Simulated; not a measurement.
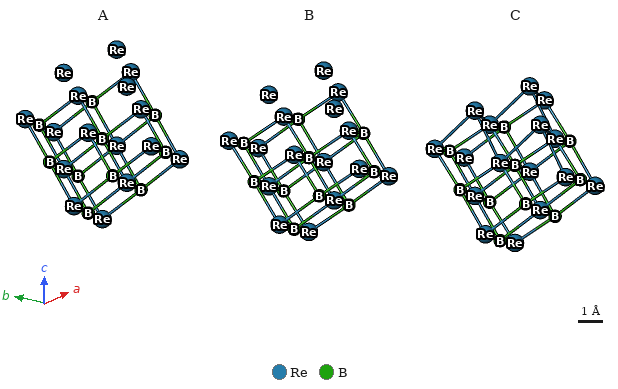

3 geometries from one relaxation of crystalline Re$_{3}$B$_{2}$ (built on the tetradymite_166 type) (coarse preliminary run), in shuffled order. A ball-and-stick model of the atoms within 4.2 Å of the atom that moves most (axes of the conventional cell (3 times the calculation's cell)), seen from a free direction. Lengths and directions refer to the drawn axes.

Case: tetradymite type (R-3m, No. 166).

All numbers below come from DFT PBE, scalar-relativistic, plane waves, PAW. Settings: plane-wave cutoff 420 eV; k-point mesh 6 × 6 × 6; occupations gaussian; smearing width 0.1 eV; no spin polarisation; cell and atoms relaxed; force threshold 0.04 eV/Å; at most 70 steps.

Question: Put them in the order of the run, from the start to the converged end.

Answer: C, B, A. They are steps 0, 3, 12, at +215 meV per atom, +9.4 meV per atom relative to the last. The largest moves relative to the cell, 0.14 Å, are those of B atoms. By element the largest moves are B 0.14 Å, Re 0.12 Å. The drawn cell changes as follows: a = b 3.048 → 2.937 Å (−3.6 %), c 21.191 → 23.336 Å (+10.1 %); the volume changes by +2.3 %. Near-neighbour distances that change, for instance: Re–Re 2.528 → 2.804 Å, Re–Re 3.048 → 2.937 Å, B–Re 2.257 → 2.207 Å, B–Re 2.136 → 2.174 Å. Bond angles that change, for instance: B–Re–B 91.0° → 85.0°, Re–B–Re 91.0° → 85.0°, Re–B–Re 91.9° → 95.8°. The space group stays R-3m (No. 166). After 9 accepted moves (12 points after the start) the energy has fallen by 215 meV per atom. Largest force component: 4.3 eV/Å at the start, 0.0088 eV/Å at the end. The pressure goes from 15.50 to −0.02 GPa. The line search rejected the trial step at point 7 of the run. The SCF was repeated twice at an unchanged geometry on a basis and grid sized afresh for the cell, which shifted the energy by 1.3 meV per atom at most. Cost: 20 s on 1 thread of Intel(R) Xeon(R) 6975P-C (Granite Rapids), with other jobs on the host, peak memory 0.39 GiB.
